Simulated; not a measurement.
Run report: Ga₄AsP₃, single-point calculation

System: Ga₄AsP₃ (8 atoms in the cell).
Method: DFT PBE, scalar-relativistic, plane waves, PAW, no spin polarisation.

The structure was made by a generator, so it may or may not be a known phase. Figures and captions count atoms from 1; the log counts them from 0 in places.

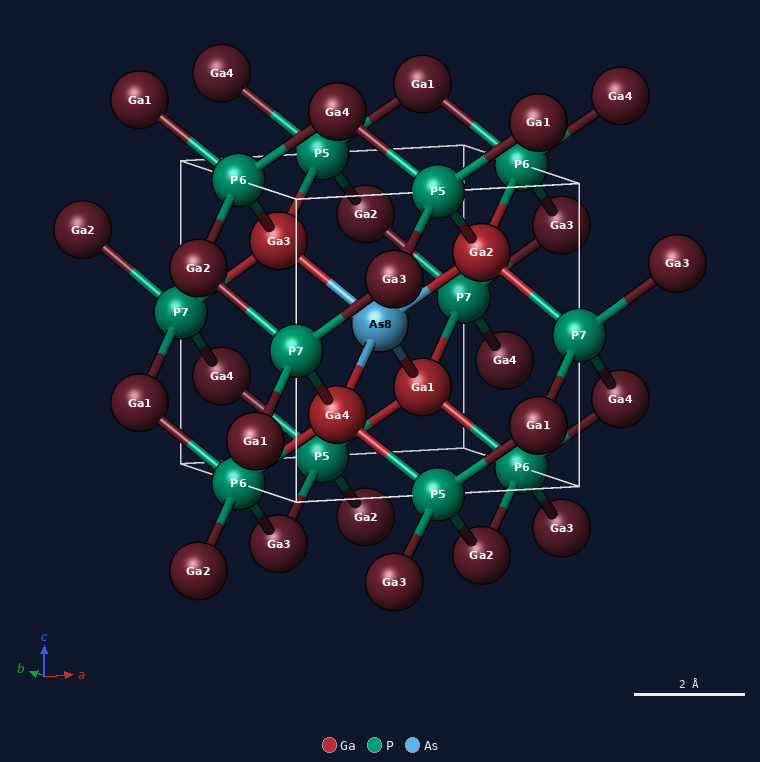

The structure as given in the input (ball-and-stick view of the cell of the calculation, seen slightly off an axis; neighbours outside the cell are drawn fainter; atoms are numbered from 1 in the order of the input). Near neighbours in the crystal (not all of them lie inside the picture): Ga has 1 As at 2.45 Å and 3 P at 2.40 Å; P has 4 Ga at 2.40 Å; As has 4 Ga at 2.45 Å.

The input:
```yaml
crystal:
  lattice:
    - [5.5637785748, 0.0, 0.0]
    - [0.0, 5.5637785748, 0.0]
    - [0.0, 0.0, 5.5637785748]
  atoms:
    - { symbol: Ga, position: [0.7545025415, 0.7545025415, 0.2454974585] }
    - { symbol: Ga, position: [0.7545025415, 0.2454974585, 0.7545025415] }
    - { symbol: Ga, position: [0.2454974585, 0.7545025415, 0.7545025415] }
    - { symbol: Ga, position: [0.2454974585, 0.2454974585, 0.2454974585] }
    - { symbol: P, position: [0.5, 0.0, 0.0] }
    - { symbol: P, position: [0.0, 0.5, 0.0] }
    - { symbol: P, position: [0.0, 0.0, 0.5] }
    - { symbol: As, position: [0.5, 0.5, 0.5] }
basis:
  ecutwfc: 420
kpoints:
  mp_grid: { grid: [6, 6, 6] }
hamiltonian:
  xc: pbe
scf:
  occupations: { method: gaussian, width: 0.02 }
output:
  forces: false
  stress: false
  eigenvalues: true
  eigenstates:
    kpoints:
      - [0.0, 0.0, 0.0]
      - [0.017710057, 0.0, 0.0]
      - [-0.017710057, 0.0, 0.0]
      - [0.0, 0.017710057, 0.0]
      - [0.0, -0.017710057, 0.0]
      - [0.0, 0.0, 0.017710057]
      - [0.0, 0.0, -0.017710057]
      - [0.012522902, 0.012522902, 0.0]
      - [-0.012522902, -0.012522902, 0.0]
      - [0.012522902, 0.0, 0.012522902]
      - [-0.012522902, 0.0, -0.012522902]
      - [0.0, 0.012522902, 0.012522902]
      - [0.0, -0.012522902, -0.012522902]
      - [0.010224906, 0.010224906, 0.010224906]
      - [-0.010224906, -0.010224906, -0.010224906]
      - [0.0, 0.0, 0.0]
      - [0.017710057, 0.0, 0.0]
      - [-0.017710057, 0.0, 0.0]
      - [0.0, 0.017710057, 0.0]
      - [0.0, -0.017710057, 0.0]
      - [0.0, 0.0, 0.017710057]
      - [0.0, 0.0, -0.017710057]
      - [0.012522902, 0.012522902, 0.0]
      - [-0.012522902, -0.012522902, 0.0]
      - [0.012522902, 0.0, 0.012522902]
      - [-0.012522902, 0.0, -0.012522902]
      - [0.0, 0.012522902, 0.012522902]
      - [0.0, -0.012522902, -0.012522902]
      - [0.010224906, 0.010224906, 0.010224906]
      - [-0.010224906, -0.010224906, -0.010224906]
    e_range: [-2.66097, 2.66097]
checkpoint:
  read: start.run
  write: ck
  compress: false
  write_wavefunctions: false
  write_every: 100000
```

Machine: 1 thread of Intel Xeon @ 2.70GHz, 189 GiB of memory available, shared host.

Command:
```bash
dft run input.yaml --threads 1 --pin off --max-ram 2560MiB --backend cpu --events-out ev --progress --plain --runs-dir out
```

What the program printed:
```
Warning: checkpoint.read: basis.xc_grid differs: saved 2, current 1 (points along each axis for each point of the dense box; where the key is left out runs that use forces, runs that use the stress, dielectric runs by a finite field, finite-displacement phonons, runs of phonons.displacement_patterns under a GGA or a meta-GGA, phonons by method: dfpt, dielectric runs by the response, runs on support functions, runs on PAW files under a meta-GGA or a hybrid on one, runs at kind: all_electron or under a hybrid on a GGA, runs under a text's formulas of a gradient, and runs on PAW files that evaluate rPW86 or Becke's exchange or LYP's correlation can take a finer level, which can go by the root key accuracy; a number is taken as typed: the saved number, typed, holds this deck to the state's level, where the deck is accepted there); the SCF iterates at this deck's level from the saved density; a trajectory continued from that state goes on on another energy surface; basis.xc_grid: 2, typed and accepted, keeps it on the saved one
Engine: dft, x86_64-unknown-linux-gnu
Pseudopotentials: kind: paw
Pseudopotential: Ga, paw, valence charge 13, recommended cutoff 420 eV (normal), Ga.paw
Pseudopotential: P, paw, valence charge 5, recommended cutoff 420 eV (normal), P.paw
Pseudopotential: As, paw, valence charge 15, recommended cutoff 420 eV (normal), As.paw
Functional definition: PBE
  parameter kappa = 0.804
  parameter beta = 0.06672455060314922
  exchange = pbe_x(kappa = kappa, mu = beta*pi^2/3)
  correlation = pbe_c(beta = beta)
Crystal: 8 atoms, lattice volume = 172.230 Å³
Basis set: ecut = 420 eV, 3407 PW (Γ)
Bands: 50, of which v1, the nominal top of the filled ones, is band 41 counted from 1 (40 counted from 0)
Symmetry: 24 space group operations
Space group: P-43m (ITA 215), of the structure as read, at distance tolerance 5.6e-5 Å
k-points: 20 of 216 (time reversal used)
Non-local potential: Ga, projectors of the file, l = 0: 2, l = 1: 2, l = 2: 3, l = 3: 1
Non-local potential: P, projectors of the file, l = 0: 2, l = 1: 2, l = 2: 2
Non-local potential: As, projectors of the file, l = 0: 2, l = 1: 2, l = 2: 3, l = 3: 1
PAW form: soft (Blöchl's): semilocal exchange-correlation on the pseudo side does not see the compensation charge
PAW one-centre angular grid: Ga, 590 points (default); XC on 64 Gauss nodes
PAW one-centre angular grid: P, 110 points (default); XC on 64 Gauss nodes
PAW one-centre angular grid: As, 590 points (default); XC on 64 Gauss nodes
Initial density: read from a saved state, or passed on in memory by an earlier SCF of this step, an earlier step, the calling program or the single point that the run made first
Initial wavefunctions: pseudopotential atomic-orbital guess
Functional: x = pbe(κ = 0.804, μ = 0.2195149727645171), c = pbe(β = 0.06672455060314922)
iter 1 solved again at ethr=5.89e-7 eV; its pass at ethr=3.10e-3 eV (dr2=4.83e-4 eV) is discarded
SCF iter   1: F=—  HF=-22258.483293 eV  |F-HF|=—  |Δ(HF+E_count)|=         —  Δρ=3.72e-6  dr2=2.57e-8  ethr=5.89e-7  ⟨swp⟩=3.2  Hψ=6517  notcnv=0
eigensolver tolerance schedule: the retry pair's looser diagonalisation over-reported the residual by 18790.02 of it (diagonalisation noise at an unbounded share of the residual, at the tolerance the schedule requests for it); recorded, not acted on — ethr = c·dr2/N_el stays at c = 1.0e-1
preconditioner: auto → Resta (q_TF=auto, 2.411 Å⁻¹)  ε∞=4.0  [insulator: Δε(μ)=1.161 eV  Ē_g=13.955 eV  σ=0.020 eV  W_gap=1.00  n_scr=32 (ndim 8)  ℏωp=24.0 eV  f_vac=0.025  D(μ)=0.00/eV (n_scr^D=0)  ε∞_Penn≈4.0]
SCF iter   2: F=—  HF=-22258.483284 eV  |F-HF|=—  |Δ(HF+E_count)|=   8.47e-6  Δρ=2.89e-6  dr2=1.01e-8  ethr=3.14e-11  ⟨swp⟩=7.2  Hψ=3976  notcnv=0
SCF iter   3: F=-22258.483284 eV  HF=-22258.483284 eV  |F-HF|=9.04e-9  |Δ(HF+E_count)|=   1.41e-8  Δρ=1.37e-6  dr2=3.02e-9  ethr=1.23e-11  ⟨swp⟩=1.2  Hψ=2747  notcnv=0
SCF 1 converged in 3 iterations: F = -22258.483284 eV  dr2 = 3.02e-9
  greatest PAW one-centre occupation: 0.999 electrons in one spin orbital (limit 2), on the As atom at site 7 (counted from 0), in its partial waves of l = 2
NSCF: frozen V_eff on 30 k-points
SCF converged after 3 iterations
Free energy (F): -22258.483284 eV
Harris-Foulkes:  -22258.483284 eV  (|F-HF|=9.04e-9)
Internal energy: -22258.483284 eV  (E = F + TS)
E sigma→0 (E₀):  -22258.483284 eV
Fermi energy:    7.553832 eV
--- Per-component energies (eV) ---
  E_band       = -519.135215
  E_kinetic    = 774.215308
  E_local      = -10927.505785  (includes V_loc(G=0)·N_el)
  E_nonlocal   = 1130.643599
  E_hartree    = 5216.689962
  E_xc         = -538.700221
  E_vxc        = -491.793588  (∫ρ·V_xc dr)
  E_paw        = -11500.150440  (= ΣΔE_a)
  E_vpaw       = -1438.074874  (= ΣTr[D̂ρ^β])
  E_aug_tail   = -0.000433  (compensation charges beyond the density's cutoff)
  E_ewald      = -6413.675273
  E_smearing   = -0.000000  (= −TS)
  E_closure    = 0.000000  (closes the sum)
  Σ components = -22258.483284   (vs F -22258.483284, Δ=0.00e0)
--- Band table (eV; the first three rows and the last of 20) ---
  k-point 0: bands = ["-27.8535", "-27.8535", "-27.8535", "-27.8445", "-27.8445", "-7.6981", "-7.6862", "-7.6862", "-7.5862", "-7.5862", "-7.5862", "-7.5350", "-7.5350", "-7.5350", "-7.5292", "-7.5292", "-7.5292", "-7.5290", "-7.5290", "-7.5290", "-7.5016", "-7.5016", "-7.4843", "-7.4843", "-7.4843", "-5.3497", "-2.8241", "-2.5617", "-2.5617", "0.3440", "0.3440", "0.3440", "4.3323", "4.3323", "4.3323", "4.4417", "4.4417", "4.4417", "6.9732", "6.9732", "6.9732", "8.1341", "8.4113", "8.7552", "8.7552", "8.7552", "8.7660", "8.7660", "10.8288", "10.8288"]
  k-point 1: bands = ["-27.8535", "-27.8535", "-27.8535", "-27.8445", "-27.8445", "-7.6935", "-7.6829", "-7.6813", "-7.5952", "-7.5827", "-7.5827", "-7.5399", "-7.5375", "-7.5375", "-7.5336", "-7.5323", "-7.5323", "-7.5276", "-7.5247", "-7.5247", "-7.5030", "-7.5005", "-7.4862", "-7.4862", "-7.4854", "-5.2376", "-3.0512", "-2.6774", "-2.5448", "0.3868", "0.3868", "0.8326", "4.1396", "4.1396", "4.1525", "4.2241", "4.5069", "4.5069", "5.9825", "6.6654", "6.6654", "8.5176", "8.9150", "9.1183", "9.2516", "9.2652", "9.2652", "9.2773", "10.5252", "11.2684"]
  k-point 2: bands = ["-27.8535", "-27.8535", "-27.8535", "-27.8445", "-27.8445", "-7.6831", "-7.6756", "-7.6672", "-7.6178", "-7.5732", "-7.5732", "-7.5515", "-7.5463", "-7.5463", "-7.5434", "-7.5350", "-7.5350", "-7.5220", "-7.5178", "-7.5178", "-7.5073", "-7.4975", "-7.4910", "-7.4910", "-7.4885", "-4.9102", "-3.7161", "-2.6696", "-2.5104", "0.4806", "0.4806", "1.9045", "3.7309", "3.7309", "3.8447", "3.8563", "4.6065", "4.8235", "4.8235", "6.0273", "6.0273", "8.6992", "9.6037", "9.7806", "10.3244", "10.4629", "10.4861", "10.4861", "10.5113", "12.3012"]
  k-point 19: bands = ["-27.8535", "-27.8535", "-27.8535", "-27.8445", "-27.8445", "-7.6647", "-7.6549", "-7.6549", "-7.6549", "-7.5679", "-7.5679", "-7.5679", "-7.5669", "-7.5669", "-7.5609", "-7.5609", "-7.5609", "-7.4981", "-7.4981", "-7.4981", "-7.4952", "-7.4952", "-7.4952", "-7.4930", "-7.4930", "-3.6863", "-3.3883", "-3.3883", "-3.3883", "0.3347", "0.5724", "0.5724", "0.5724", "5.6723", "5.6723", "5.7905", "5.7905", "5.7905", "6.1181", "6.1181", "6.1181", "8.3322", "8.3607", "8.3607", "8.3607", "11.5091", "11.5091", "11.5091", "11.6621", "11.6621"]
```

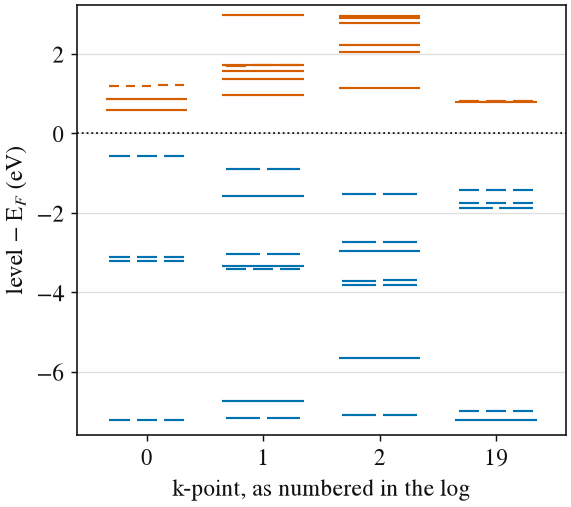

Kohn–Sham levels near the Fermi level (dotted) at the few k-points that the log prints; levels within 0.02 eV of each other stand side by side. Among these points the highest filled and lowest empty levels are 1.16 eV apart, which is the gap on the mesh.

Summary:

```tsv
quantity	value
outcome	converged
space group (tolerance 0.01 Å)	P-43m (215)
electrons treated	82
free energy	−22258.4833 eV
Fermi energy	7.554 eV
gap on the k-point mesh	1.16 eV
wall time	33 s
peak memory	0.46 GiB
```
